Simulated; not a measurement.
The dubnium ion Db⁺ in the configuration [Rn] 5f14 6d2 7s2 (high spin). It is put inside a hard spherical wall of varying radius. Theory: scalar-relativistic Kohn-Sham, LDA (Slater exchange, VWN5 correlation), spin-polarised, spherical densities, point nucleus (computed with the in-house radial solver). Wanted, and plotted below: the outer orbital energies (spin up), on a scale that is linear within ±10 eV and logarithmic beyond.

The levels rise as the wall closes in: 6d↑ goes from −11.3 eV at 8 bohr to 231.6 eV at 1.5 bohr and passes zero between 3.5 and 2 bohr. On compression 6f↑ drops below 7d↑ between 6 and 4 bohr, 6f↑ drops below 7p↑ between 3.5 and 2 bohr, 6f↑ drops below 7s↑ between 2 and 1.5 bohr and 6d↑ drops below 7s↑ between 4 and 3.5 bohr; in each crossing pair the level of higher l rises less. The fastest to rise is 7d↑ (by 655.3 eV), the slowest 5f↑ (by 139.0 eV): the wall presses hardest on the most extended orbitals.

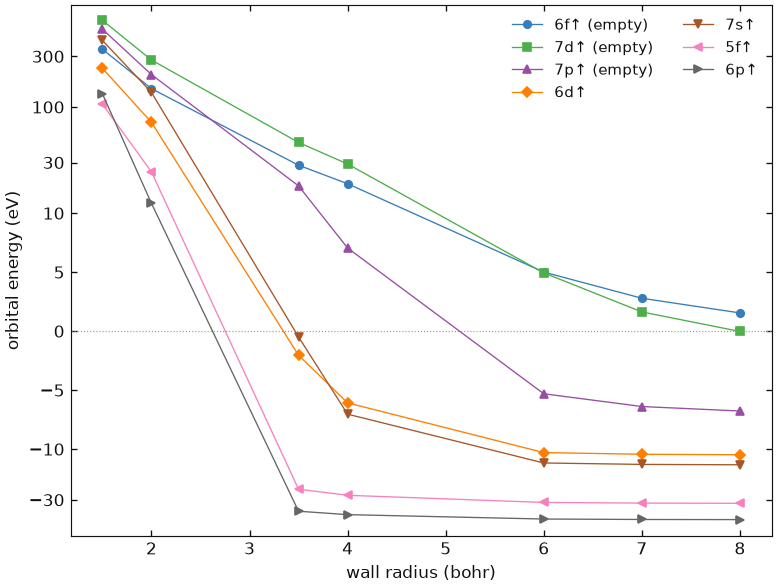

Timing: 7 timed runs behind this needed 0.28 to 0.32 s of wall time each (median 0.3 s), on one thread (processor not recorded).
